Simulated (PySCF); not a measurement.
**One shape, several levels: CH2O2 (formic acid)**

We compute a comparison of 6 runs (HF/STO-3G, HF/3-21G, B3LYP/6-31G*, B2PLYP/cc-pVTZ, wB97M-V/cc-pVTZ, SCS-MP2/cc-pVTZ) of CH2O2 (formic acid). 

Program for the calculation: PySCF 2.14.0.

1 further run of the same task is left out (set aside as unsound or not needed).

## 1. The structure to begin with

CH2O2: 5 atoms, total charge 0, spin state singlet. As SMILES, `O=CO`. The O3–H5 distance was set to 1.454 Å, away from the relaxed value. At this shape a bond of the SMILES string is far longer than usual.

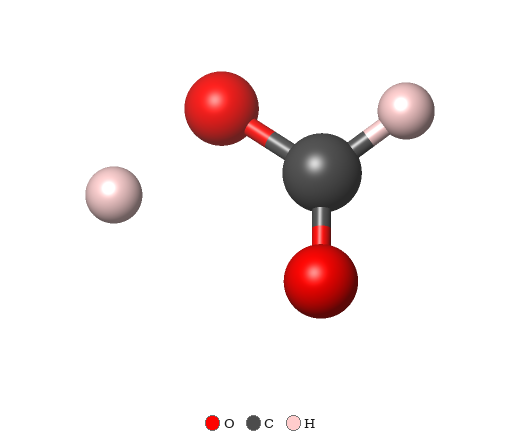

The structure, seen from a chosen angle (oxygen red, carbon dark grey, hydrogen pink).

## 2. A single-point energy at HF/STO-3G (run 1)

Input file job.py:

```python
from pyscf import gto, scf

molecule = gto.M(
    atom='''
O     -1.048853    -1.372667     1.633521
C     -0.753583    -1.224342    -0.598813
O      0.546284     0.590815    -1.774298
H     -1.511155    -2.561890    -1.995453
H      1.498156     2.295375     0.158302
''',
    basis='sto-3g',
    unit='bohr',
    verbose=4,
    max_memory=1860,
)

calc0 = scf.RHF(molecule)
calc0.conv_tol = 1e-10
calc0.kernel()
if not calc0.converged:
    calc0 = calc0.newton().run(calc0.mo_coeff, calc0.mo_occ)

e_final = calc0.e_tot
print('E = %.10f Eh' % e_final)
```

Launch:

```sh
OMP_NUM_THREADS=1 python job.py
```

Output:

```text
PySCF version 2.14.0

[INPUT] num. atoms = 5
[INPUT] num. electrons = 24
[INPUT] charge = 0
[INPUT] spin (= nelec alpha-beta = 2S) = 0
[INPUT] symmetry False subgroup None
[INPUT] Mole.unit = bohr
[INPUT] Symbol           X                Y                Z      unit          X                Y                Z       unit  Magmom
[INPUT]  1 O     -0.555029105205  -0.726384094582   0.864422086759 AA   -1.048853000000  -1.372667000000   1.633521000000 Bohr   0.0
[INPUT]  2 C     -0.398778950137  -0.647893884772  -0.316878193203 AA   -0.753583000000  -1.224342000000  -0.598813000000 Bohr   0.0
[INPUT]  3 O      0.289081043490   0.312645833870  -0.938918066981 AA    0.546284000000   0.590815000000  -1.774298000000 Bohr   0.0
[INPUT]  4 H     -0.799668788168  -1.355693804884  -1.055948253062 AA   -1.511155000000  -2.561890000000  -1.995453000000 Bohr   0.0
[INPUT]  5 H      0.792790013603   1.214660140515   0.083769810843 AA    1.498156000000   2.295375000000   0.158302000000 Bohr   0.0

nuclear repulsion = 68.6537711544217
number of shells = 11
number of NR pGTOs = 51
number of NR cGTOs = 17
basis = sto-3g
ecp = {}

******** <class 'pyscf.scf.hf.RHF'> ********
method = RHF
initial guess = minao
damping factor = 0
level_shift factor = 0
DIIS = <class 'pyscf.scf.diis.CDIIS'>
diis_start_cycle = 1
diis_space = 8
diis_damp = 0
SCF conv_tol = 1e-10
SCF conv_tol_grad = None
SCF max_cycles = 50
direct_scf = True
direct_scf_tol = 1e-13
Set gradient conv threshold to 1e-05
Initial guess from minao.
init E= -186.413033218305
  HOMO = -0.326126639874143  LUMO = 0.0583842887626691  gap/eV = 10.46308
cycle= 1 E= -185.910694858878  delta_E= 0.502  |g|= 0.697  |ddm|= 2.92
  HOMO = -0.186337532396227  LUMO = 0.215890148056225  gap/eV = 10.94517
cycle= 2 E= -186.058859116096  delta_E= -0.148  |g|= 0.365  |ddm|= 1.28
  HOMO = -0.320819539699889  LUMO = 0.231431922208966  gap/eV = 15.02753
cycle= 3 E= -186.092961802744  delta_E= -0.0341  |g|= 0.0574  |ddm|= 0.412
  HOMO = -0.335417383592111  LUMO = 0.235002781513071  gap/eV = 15.52192
cycle= 4 E= -186.094988815196  delta_E= -0.00203  |g|= 0.0371  |ddm|= 0.118
  HOMO = -0.351654206697039  LUMO = 0.247034231661425  gap/eV = 16.29114
cycle= 5 E= -186.095811993554  delta_E= -0.000823  |g|= 0.0116  |ddm|= 0.0795
  HOMO = -0.353561624590405  LUMO = 0.247145131369973  gap/eV = 16.34606
cycle= 6 E= -186.095946887972  delta_E= -0.000135  |g|= 0.00261  |ddm|= 0.0442
  HOMO = -0.354917525047606  LUMO = 0.247839257059831  gap/eV = 16.40185
cycle= 7 E= -186.095952312776  delta_E= -5.42e-06  |g|= 0.000403  |ddm|= 0.00985
  HOMO = -0.354886038818208  LUMO = 0.247778448706817  gap/eV = 16.39934
cycle= 8 E= -186.095952438708  delta_E= -1.26e-07  |g|= 8.28e-05  |ddm|= 0.00115
  HOMO = -0.354868395561047  LUMO = 0.24778609436058  gap/eV = 16.39906
cycle= 9 E= -186.095952446174  delta_E= -7.47e-09  |g|= 2.75e-05  |ddm|= 0.000275
  HOMO = -0.354871950652529  LUMO = 0.247787016644502  gap/eV = 16.39919
cycle= 10 E= -186.095952447077  delta_E= -9.04e-10  |g|= 3.63e-06  |ddm|= 0.000114
  HOMO = -0.354871811261003  LUMO = 0.247787432557911  gap/eV = 16.39919
cycle= 11 E= -186.09595244709  delta_E= -1.28e-11  |g|= 9.71e-07  |ddm|= 1.35e-05
  HOMO = -0.354871946216686  LUMO = 0.247787362664484  gap/eV = 16.39920
Extra cycle  E= -186.09595244709  delta_E= -2.84e-13  |g|= 4.7e-07  |ddm|= 1.86e-06
converged SCF energy = -186.09595244709
E = -186.0959524471 Eh
```

It took 0.48 s on 1 thread of Arm Neoverse V2, shared host; peak memory 0.099 GiB.

## 3. The energy at HF/3-21G (run 2)

Input file job.py:

```python
from pyscf import gto

molecule = gto.Mole()
molecule.atom = [
    ('O', (-0.555029, -0.726384, 0.864422)),
    ('C', (-0.398779, -0.647894, -0.316878)),
    ('O', (0.289081, 0.312646, -0.938918)),
    ('H', (-0.799669, -1.355694, -1.055948)),
    ('H', (0.792790, 1.214660, 0.083770)),
]
molecule.max_memory = 1860
molecule.verbose = 4
molecule.charge = 0
molecule.spin = 0
molecule.basis = '3-21g'
molecule.build()

mf = molecule.RHF()
mf.conv_tol = 1e-10
mf.kernel()
if not mf.converged:
    mf = mf.newton().run(mf.mo_coeff, mf.mo_occ)

energy = mf.e_tot
print('Final energy', energy)
```

Launch:

```sh
OMP_NUM_THREADS=1 python job.py
```

Output:

```text
PySCF version 2.14.0

[INPUT] num. atoms = 5
[INPUT] num. electrons = 24
[INPUT] charge = 0
[INPUT] spin (= nelec alpha-beta = 2S) = 0
[INPUT] symmetry False subgroup None
[INPUT] Mole.unit = angstrom
[INPUT] Symbol           X                Y                Z      unit          X                Y                Z       unit  Magmom
[INPUT]  1 O     -0.555029000000  -0.726384000000   0.864422000000 AA   -1.048852801191  -1.372666821266   1.633520836049 Bohr   0.0
[INPUT]  2 C     -0.398779000000  -0.647894000000  -0.316878000000 AA   -0.753583094228  -1.224342217749  -0.598812634900 Bohr   0.0
[INPUT]  3 O      0.289081000000   0.312646000000  -0.938918000000 AA    0.546283917815   0.590815313941  -1.774297873424 Bohr   0.0
[INPUT]  4 H     -0.799669000000  -1.355694000000  -1.055948000000 AA   -1.511155400305  -2.561890368716  -1.995452521782 Bohr   0.0
[INPUT]  5 H      0.792790000000   1.214660000000   0.083770000000 AA    1.498155974294   2.295374734464   0.158302357455 Bohr   0.0

nuclear repulsion = 68.6537739250898
number of shells = 19
number of NR pGTOs = 51
number of NR cGTOs = 31
basis = 3-21g
ecp = {}

******** <class 'pyscf.scf.hf.RHF'> ********
method = RHF
initial guess = minao
damping factor = 0
level_shift factor = 0
DIIS = <class 'pyscf.scf.diis.CDIIS'>
diis_start_cycle = 1
diis_space = 8
diis_damp = 0
SCF conv_tol = 1e-10
SCF conv_tol_grad = None
SCF max_cycles = 50
direct_scf = True
direct_scf_tol = 1e-13
Set gradient conv threshold to 1e-05
[... 1 set-up line as earlier in the session ...]
init E= -187.76816191685
  HOMO = -0.378380653608069  LUMO = -0.0215038156534915  gap/eV = 9.71111
cycle= 1 E= -187.475761632409  delta_E= 0.292  |g|= 0.748  |ddm|= 2.14
  HOMO = -0.346260301233146  LUMO = 0.052610767411819  gap/eV = 10.85383
cycle= 2 E= -187.556285731282  delta_E= -0.0805  |g|= 0.535  |ddm|= 0.833
  HOMO = -0.437647862850098  LUMO = 0.0585311859728832  gap/eV = 13.50172
cycle= 3 E= -187.60401073012  delta_E= -0.0477  |g|= 0.0576  |ddm|= 0.346
  HOMO = -0.437963794102365  LUMO = 0.0686966874477695  gap/eV = 13.78693
cycle= 4 E= -187.605558532309  delta_E= -0.00155  |g|= 0.0396  |ddm|= 0.0814
  HOMO = -0.445435809456291  LUMO = 0.0766911671348316  gap/eV = 14.20780
cycle= 5 E= -187.60610754417  delta_E= -0.000549  |g|= 0.0126  |ddm|= 0.0437
  HOMO = -0.450742797899555  LUMO = 0.0783664974235276  gap/eV = 14.39780
cycle= 6 E= -187.606265269906  delta_E= -0.000158  |g|= 0.00433  |ddm|= 0.0343
  HOMO = -0.451084693738075  LUMO = 0.0787646425068287  gap/eV = 14.41793
cycle= 7 E= -187.606280529673  delta_E= -1.53e-05  |g|= 0.00142  |ddm|= 0.0109
  HOMO = -0.451510672370327  LUMO = 0.0789438353901413  gap/eV = 14.43440
cycle= 8 E= -187.606282399496  delta_E= -1.87e-06  |g|= 0.000339  |ddm|= 0.00445
  HOMO = -0.451514715447325  LUMO = 0.0789243442158094  gap/eV = 14.43398
cycle= 9 E= -187.606282493937  delta_E= -9.44e-08  |g|= 7.76e-05  |ddm|= 0.000876
  HOMO = -0.451509198742725  LUMO = 0.0789136865733844  gap/eV = 14.43354
cycle= 10 E= -187.606282498555  delta_E= -4.62e-09  |g|= 2e-05  |ddm|= 0.000167
  HOMO = -0.451512118727702  LUMO = 0.0789162725163459  gap/eV = 14.43369
cycle= 11 E= -187.606282498982  delta_E= -4.27e-10  |g|= 7.34e-06  |ddm|= 5.62e-05
  HOMO = -0.451511060809257  LUMO = 0.0789169885656689  gap/eV = 14.43368
cycle= 12 E= -187.606282499012  delta_E= -3.04e-11  |g|= 1.56e-06  |ddm|= 1.69e-05
  HOMO = -0.451511366252553  LUMO = 0.0789170352489972  gap/eV = 14.43369
Extra cycle  E= -187.606282499013  delta_E= -8.53e-13  |g|= 8.53e-07  |ddm|= 2.25e-06
converged SCF energy = -187.606282499013
Final energy -187.6062824990128
```

Run time: 0.6 s. Hardware: 1 thread of Arm Neoverse V2, shared host; peak memory 0.12 GiB.

Runs 3 to 5 aren't shown in full; the table further down has their settings and results.

## 4. The energy at SCS-MP2/cc-pVTZ (run 6)

Input file calc.py:

```python
from pyscf import gto, scf, mp

mol = gto.Mole()
mol.atom = '''
O     -1.048853    -1.372667     1.633521
C     -0.753583    -1.224342    -0.598813
O      0.546284     0.590815    -1.774298
H     -1.511155    -2.561890    -1.995453
H      1.498156     2.295375     0.158302
'''
mol.max_memory = 1860
mol.spin = 0
mol.basis = 'cc-pvtz'
mol.verbose = 3
mol.unit = 'bohr'
mol.build()

mf = scf.RHF(mol)
mf.conv_tol = 1e-10
mf.kernel()
if not mf.converged:
    mf = mf.newton().run(mf.mo_coeff, mf.mo_occ)

pt = mp.MP2(mf, frozen=3).run()
etot = mf.e_tot + 1.2 * pt.e_corr_os + pt.e_corr_ss / 3
print(f'total energy: {etot:.8f} hartree')
```

Launch:

```sh
OMP_NUM_THREADS=1 python calc.py
```

Output:

```text
converged SCF energy = -188.735683110103
E(RMP2) = -189.386598685096  E_corr = -0.650915574992671
E(SCS-RMP2) = -189.372401175536  E_corr = -0.636718065432736
total energy: -189.37240118 hartree
```

Run time: 3.3 s. Hardware: 1 thread of Arm Neoverse V2, shared host; peak memory 0.36 GiB.

## 5. The series

```tsv
run	level	integration grid	frozen core orbitals	energy (Eh)	dipole moment (D) of the reference	HOMO energy (eV)	LUMO energy (eV)	wall time
1	HF/STO-3G	–	–	-186.095952	0.82	-9.66	6.74	0.48 s
2	HF/3-21G	–	–	-187.606282	1.33	-12.29	2.15	0.6 s
3	B3LYP/6-31G* (spherical functions)	5	–	-189.674760	1.34	-7.80	-2.57	5.1 s
4	B2PLYP/cc-pVTZ	5	3	-189.628876	1.57	-9.94	-1.22	17 s
5	wB97M-V/cc-pVTZ	5	–	-189.694400	1.51	-10.74	-0.43	64 s
6	SCS-MP2/cc-pVTZ	–	3	-189.372401	1.70	-12.59	1.10	3.3 s
```

## 6. Outcome

```
                                          quantity          value
                               run 6: total energy  -189.37240 Eh
       run 6: dipole moment (Hartree–Fock density)         1.70 D
        run 6: HOMO energy (Hartree–Fock orbitals)      -12.59 eV
        run 6: LUMO energy (Hartree–Fock orbitals)        1.10 eV
      run 6: HOMO–LUMO gap (Hartree–Fock orbitals)       13.70 eV
run 6: correlation energy (3 core orbitals frozen)     -636.7 mEh
```

In words: Over runs 1, 2, 3, 4, 5 the dipole moment (its size) runs from 0.82 D (HF/STO-3G) to 1.57 D (B2PLYP/cc-pVTZ). The two ends differ in method and basis. A double hybrid's value is that of its SCF part. Over runs 1, 2, 3, 4, 5 the HOMO–LUMO gap runs from 5.23 eV (B3LYP/6-31G*) to 16.40 eV (HF/STO-3G). Totals of different functionals can't be ranked against each other. In run 1 the basis is minimal, so the values are rough. All runs together took 90 s, the longest 64 s.
